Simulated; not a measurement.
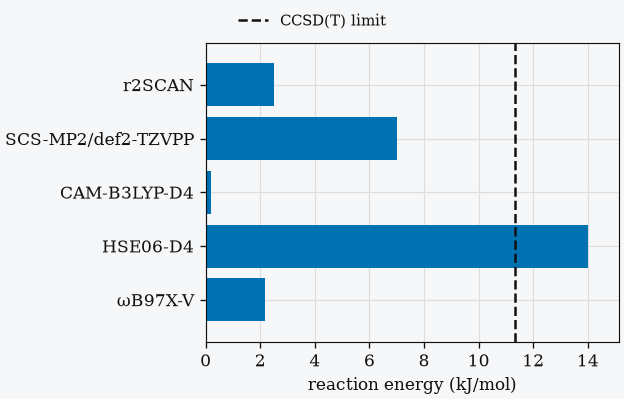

Electronic reaction energy of GeHSCl₃ ([SH][Ge]([Cl])([Cl])[Cl]) + HF (F) → GeHSCl₂F ([F][Ge]([SH])([Cl])[Cl]) + HCl (Cl) (SMILES in brackets) at several levels (functionals in def2-TZVPP unless a basis is named), isolated molecules at PBE0-D4 triple-zeta geometries, minima by their frequencies, no zero-point or thermal terms. The line is frozen-core CCSD(T) at the basis limit (MP2 extrapolated from triple and quadruple zeta, plus CCSD(T) less MP2 in a smaller set). No dispersion term is added to r2SCAN. The distance of SCS-MP2/def2-TZVPP to the limit includes basis error. The limit lies 5.2 kJ/mol from CCSD(T)/def2-TZVPP, so the line itself is uncertain by a part of that.

### Which level comes closest to the line (CCSD(T) limit), and which misses most?

Closest HSE06-D4 (14.0 kJ/mol), against 11.3 kJ/mol; farthest CAM-B3LYP-D4 (0.2 kJ/mol).

### What do zero-point energy and temperature add?

Zero-point change −4.4 kJ/mol; at 298.15 K and 1 bar the CCSD(T) limit plus thermal terms gives an enthalpy of reaction of 6.0 and a free energy of 5.3 kJ/mol (harmonic PBE0-D4 modes, ideal gas).

Known limits of this run: no scalar relativity up to krypton; outer-core shells are correlated without core-valence functions, which makes the correlated values less sure.
